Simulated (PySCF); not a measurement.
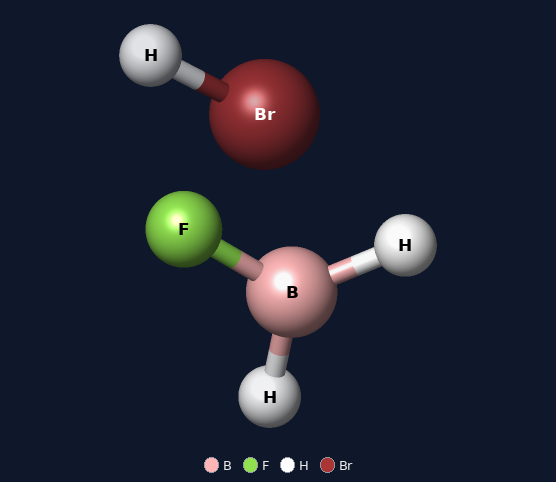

A ball-and-stick model of a molecule.

The geometry was computed by an optimisation with PBE0-D4/def2-TZVP. No frequency run is at hand to confirm it as a minimum.

Describe the molecule.

It has 6 atoms: 1 boron, 1 bromine, 1 fluorine and 3 hydrogen (BBrFH₃). Judged by distances it falls into 2 fragments: BFH2, HBr. This geometry has Cs symmetry. Coordination: 1 B trigonal planar.

Run time: a run of the PBE0-D4/def2-TZVP calculation behind this (6 atoms in its input) took 97 s of wall time on 4 threads of Arm Neoverse V1. The host was shared with other jobs.
